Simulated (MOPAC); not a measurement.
# Si2H6O2 (SMILES O[SiH2][SiH2]O): PM3

What is the vertical ionisation energy of Si2H6O2 at PM3? 

Program for the calculation: MOPAC 23.2.5.

1 further run of the same task is left out (set aside as unsound or not needed).

### 1 The system as given

Si2H6O2 has 10 atoms, charge 0, and is taken as a singlet. SMILES: `O[SiH2][SiH2]O`. The shape was relaxed beforehand at PM3. This is one conformer, not always the lowest.

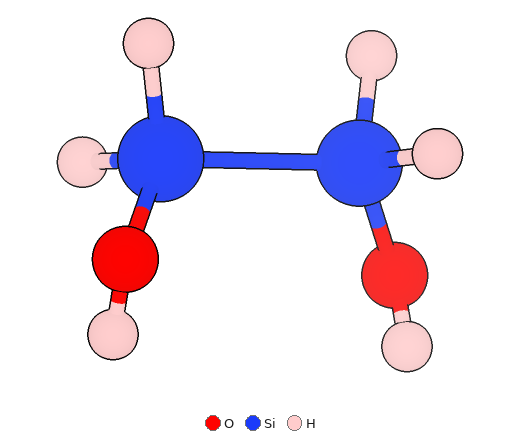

The structure, seen from a chosen angle (oxygen red, silicon blue, hydrogen pink).

### 2 The harmonic vibrations at PM3

Input file h6o2si2.mop:

```
FORCE THERMO(200,600,200) PM3 AUX(PRECISION=6) THREADS=1
job H6O2Si2

O     -2.016951 +1     0.111162 +1    -0.956025 +1
Si    -0.952089 +1     0.622817 +1     0.263144 +1
Si     1.149266 +1    -0.618532 +1     0.457037 +1
O      2.280904 +1    -0.376911 +1    -0.785134 +1
H     -1.792542 +1     0.368480 +1    -1.836516 +1
H     -1.647984 +1     0.401889 +1     1.572723 +1
H     -0.614173 +1     2.079505 +1     0.148222 +1
H      0.809824 +1    -2.067516 +1     0.642811 +1
H      1.774639 +1    -0.114387 +1     1.723106 +1
H      2.103246 +1    -0.821436 +1    -1.599116 +1
```

Run with:

```sh
$ mopac h6o2si2.mop
```

h6o2si2.out, cut to the lines that bear on the results:

```text
MOPAC v23.2.5
PM3 CALCULATION RESULTS
[...]
           Empirical Formula: H6 O2 Si2  =    10 atoms
      MOLECULAR POINT GROUP   :   C2
[...]
 DIPOLE           X         Y         Z       TOTAL
 POINT-CHG.     0.264    -0.128    -0.211     0.361
 HYBRID        -0.892     0.441     0.711     1.223
 SUM           -0.628     0.313     0.501     0.862
          GRADIENT NORM =   0.10350
[...]
          ZERO POINT ENERGY      36.890 KCAL/MOL
[...]
 FREQUENCY            23.85         O  1 -- Si 2         +33.7% (999.0%)      0.0%
[...]
 FREQUENCY           123.22         Si 2 -- Si 3         +17.5% (169.8%)      0.2%
[...]
 FREQUENCY          1939.78         Si 3 -- H  9         +44.5% ( 66.5%)     99.7%
[...]
 FREQUENCY          1940.27         Si 2 -- H  6         +44.1% ( 66.2%)     99.7%
[...]
 FREQUENCY          3928.01         O  4 -- H 10         +49.8% ( 70.7%)     99.9%
[...]
 FREQUENCY          3928.25         O  1 -- H  5         +49.8% ( 70.7%)     99.9%
[...]
   TEMP. (K)   PARTITION FUNCTION   H.O.F.    ENTHALPY  HEAT CAPACITY ENTROPY
                                   KCAL/MOL   CAL/MOLE    CAL/K/MOL  CAL/K/MOL
 298.00  VIB.     0.2072D+03                  3174.2259    20.1904    21.2508
         ROT.     0.7992D+05                   888.2803     2.9808    25.4140
         INT.     0.1656D+08                  4062.5062    23.1712    46.6648
         TRA.     0.8841D+27                  1480.4672     4.9680    39.5382
         TOT.                     -133.822    5542.9733    28.1392    86.2030
 200.00  VIB.     0.3453D+02                  1476.6504    14.2888    14.4215
         ROT.     0.4394D+05                   596.1613     2.9808    24.2253
[...]
           FORCE CONSTANT IN CARTESIAN COORDINATES (Millidynes/A)
    ATOM   CHEMICAL       X               Y               Z
   NUMBER   SYMBOL  FORCE CONSTANT  FORCE CONSTANT  FORCE CONSTANT
      1       O        6.899022        0.587484        7.053005
      2      Si        6.345530        2.719646        3.515454
      3      Si        3.350354        3.754456        5.475821
      4       O        7.077338        3.225401        4.236772
      5       H        2.289302        0.383859        6.528711
      6       H        0.495737        0.545314        1.640384
      7       H        0.586446        0.713294        1.329511
      8       H        0.455539        0.711208        1.462505
      9       H        2.021764        0.307039        0.352632
     10       H        6.596178        1.857121        0.748573
[...]
 * JOB ENDED NORMALLY *
[...]
```

Run time: 0.1 s. Hardware: 1 thread of Arm Neoverse N1, shared host.

### 3 The doublet cation: the energy at PM3

Input file mol.mop:

```
PM3 DOUBLET 1SCF DISP CHARGE=1 AUX(PRECISION=6) THREADS=1


O     -2.016951 +1     0.111162 +1    -0.956025 +1
Si    -0.952089 +1     0.622817 +1     0.263144 +1
Si     1.149266 +1    -0.618532 +1     0.457037 +1
O      2.280904 +1    -0.376911 +1    -0.785134 +1
H     -1.792542 +1     0.368480 +1    -1.836516 +1
H     -1.647984 +1     0.401889 +1     1.572723 +1
H     -0.614173 +1     2.079505 +1     0.148222 +1
H      0.809824 +1    -2.067516 +1     0.642811 +1
H      1.774639 +1    -0.114387 +1     1.723106 +1
H      2.103246 +1    -0.821436 +1    -1.599116 +1
```

Run with:

```sh
$ mopac mol.mop
```

mol.out, cut to the lines that bear on the results:

```text
MOPAC v23.2.5
PM3 CALCULATION RESULTS
[...]
           Empirical Formula: H6 O2 Si2  =    10 atoms
      MOLECULAR POINT GROUP   :   C2
[...]
     SCF FIELD WAS ACHIEVED
[...]
                              SUM =         59.63617 KCAL/MOL = FINAL HEAT OF FORMATION
          TOTAL ENERGY            =       -818.23675 EV
          ELECTRONIC ENERGY       =      -2124.03851 EV
          CORE-CORE REPULSION     =       1305.80176 EV
          COSMO AREA              =        133.52 SQUARE ANGSTROMS
          COSMO VOLUME            =        126.11 CUBIC ANGSTROMS
          IONIZATION POTENTIAL    =         13.712793 EV
          ALPHA SOMO LUMO (EV)    =        -13.713 -6.240
          BETA  SOMO LUMO (EV)    =        -14.932 -8.255
          NO. OF ALPHA ELECTRONS  =         13
          NO. OF BETA  ELECTRONS  =         12
          MOLECULAR WEIGHT        =         94.2172         POINT GROUP:  C2
[...]
              NET ATOMIC CHARGES AND DIPOLE CONTRIBUTIONS
  ATOM NO.   TYPE          CHARGE      No. of ELECS.   s-Pop       p-Pop
    1          O          -0.403601        6.4036     1.75875     4.64485
    2         Si           0.908519        3.0915     0.96350     2.12798
    3         Si           0.908587        3.0914     0.96347     2.12794
    4          O          -0.403607        6.4036     1.75873     4.64488
    5          H           0.226357        0.7736     0.77364
    6          H          -0.104990        1.1050     1.10499
    7          H          -0.126325        1.1263     1.12632
    8          H          -0.126370        1.1264     1.12637
    9          H          -0.104942        1.1049     1.10494
   10          H           0.226372        0.7736     0.77363
 DIPOLE           X         Y         Z       TOTAL
 POINT-CHG.    -0.025     0.108     0.997     1.003
 HYBRID         0.041    -0.163    -1.479     1.489
 SUM            0.015    -0.055    -0.483     0.486
[...]
                    (S**2)  =    0.760653
[...]
 * JOB ENDED NORMALLY *
[...]
```

Wall time 0.04 s (1 thread of Arm Neoverse N1, shared host).

### 4 Outcome

Level: PM3.

```
                                          quantity            value
                     run 2, PM3: heat of formation  -133.8 kcal/mol
            run 2, PM3: lowest harmonic wavenumber          24 cm⁻¹
           run 2, PM3: highest harmonic wavenumber        3928 cm⁻¹
                     run 2, PM3: zero-point energy     154.3 kJ/mol
                      doublet cation: total energy     -30.06965 Eh
        doublet cation: HOMO energy (over α and β)        -13.71 eV
        doublet cation: LUMO energy (over α and β)         -8.26 eV
                 doublet cation: heat of formation    59.6 kcal/mol
                              doublet cation: ⟨S²⟩            0.761
vertical ionisation energy (to the doublet cation)         8.389 eV
```

**Reading.** The vertical ionisation energy comes to 8.39 eV (193 kcal/mol). All 24 modes (run 2, PM3) are real, though the softest (24 cm⁻¹) is within numerical noise.
